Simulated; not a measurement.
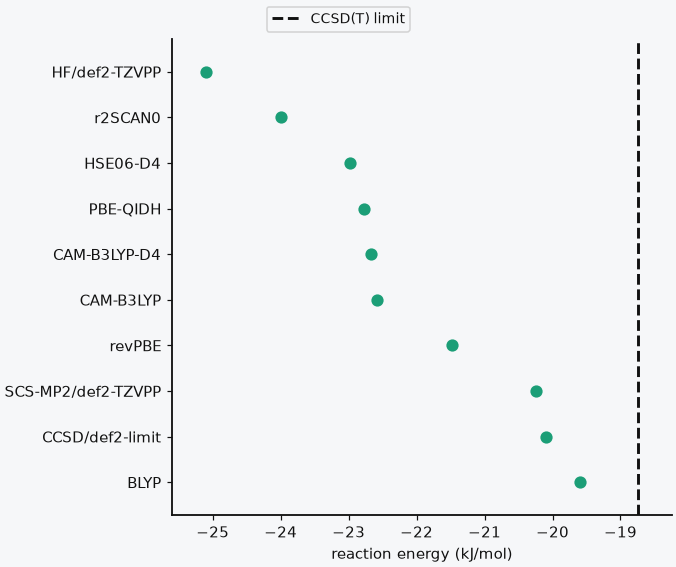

Electronic reaction energy of CH₆FNOTi ([CH3][Ti]([NH2])([OH])[F]) + C₂H₇NOSi (CN(C)[Si]O) [singlet] → CH₅FO₂Ti ([CH3][Ti]([OH])([OH])[F]) + C₂H₈N₂Si (CN(C)[Si]N) [singlet] (SMILES in brackets) at several levels (functionals in def2-TZVPP unless a basis is named), isolated molecules at PBE0-D4 triple-zeta geometries, minima by their frequencies, no zero-point or thermal terms. The line is frozen-core CCSD(T) at the basis limit (MP2 extrapolated from triple and quadruple zeta, plus CCSD(T) less MP2 in a smaller set). PBE-QIDH holds a correlation term that converges slowly with the basis, so part of the distance to the limit is basis error. No dispersion term is added to r2SCAN0, PBE-QIDH, CAM-B3LYP, revPBE and BLYP. The distance of SCS-MP2/def2-TZVPP to the limit includes basis error.

**What range do the values span, the line included?**

From −25.1 kJ/mol (HF/def2-TZVPP) to −18.7 kJ/mol (CCSD(T) limit).

**Give the values.**

```tsv
level	kJ/mol	less CCSD(T) limit
HF/def2-TZVPP	−25.1	−6.3
r2SCAN0	−24.0	−5.2
HSE06-D4	−23.0	−4.2
PBE-QIDH	−22.8	−4.0
CAM-B3LYP-D4	−22.7	−3.9
CAM-B3LYP	−22.6	−3.8
revPBE	−21.5	−2.7
SCS-MP2/def2-TZVPP	−20.2	−1.5
CCSD/def2-limit	−20.1	−1.4
BLYP	−19.6	−0.8
CCSD(T) limit	−18.7	0.0
```

Known limits of this run: no scalar relativity up to krypton; outer-core shells are correlated without core-valence functions, which makes the correlated values less sure; one conformer of each flexible molecule.
